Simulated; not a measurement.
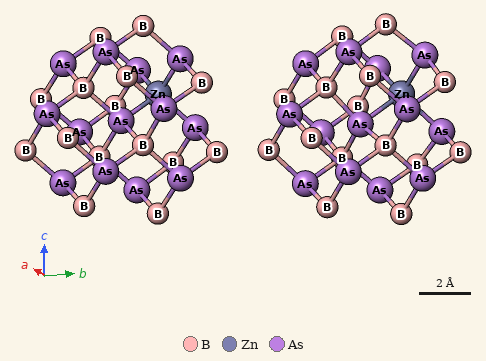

Two geometries of a defect cell of composition B31ZnAs32 (cell charge +1), drawn at one scale. One is the start of a relaxation, the other its converged end. A ball-and-stick model of the atoms within 4.2 Å of the atom that moves most (axes of the cell of the calculation (origin shifted)), seen from a free direction.

The calculation used DFT, PBEsol, PAW, plane waves. (plane-wave cutoff 420 eV; k-point mesh 1 × 1 × 1; mesh shifted by (0.25, 0.25, 0.25); collinear spin; atoms relaxed in a fixed cell; force threshold 0.03 eV/Å; at most 80 steps)

Which of the two is the end point?

Answer. The right one is the relaxed one. Over 5 geometry steps the energy falls by 2.812 eV per cell of the calculation. The largest force component goes from 3.6 to 0.018 eV/Å. The largest moves, 0.23 Å, are those of As atoms. By element the largest moves are As 0.23 Å, B 0.12 Å, Zn 0.02 Å. The lattice vectors keep their values. Among the contacts that change: As–Zn 2.039 → 2.289 Å, As–Zn 2.077 → 2.288 Å, As–Zn 2.040 → 2.244 Å, As–B 1.982 → 2.066 Å. Bond angles that change, for instance: B–As–Zn 110.2° → 103.6°, B–As–B 108.5° → 114.5°, B–As–Zn 111.7° → 105.9°. The run took 9 s on 1 × NVIDIA GB300 Max-Q with 8 threads of Arm Neoverse-V2, peak memory 2 GiB.

Limits of the set-up: the cell is charged, on a uniform background, and energies carry no finite-size correction.
